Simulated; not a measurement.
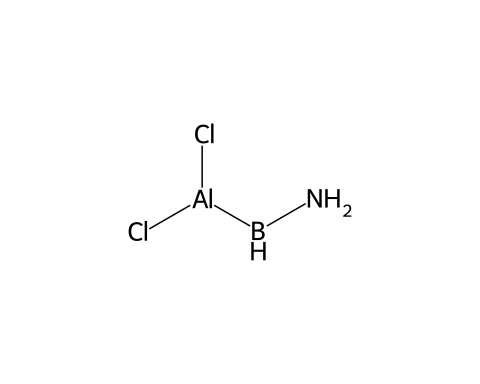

The picture comes from a calculation with the program.

Skeletal drawing of a molecule.

### Give its SMILES.

N[BH][Al]([Cl])[Cl]

### Give the formula, hydrogens included.

AlBCl2H3N.

### An optimisation with PBE-D4/def2-SVP gave a structure of which point group?

Cs. Other conformers may differ.

Cost: the run behind this (8 atoms in its input) took 26 s of wall time on 2 threads of Arm Neoverse V2. The host was shared with other jobs. The program was a development build.
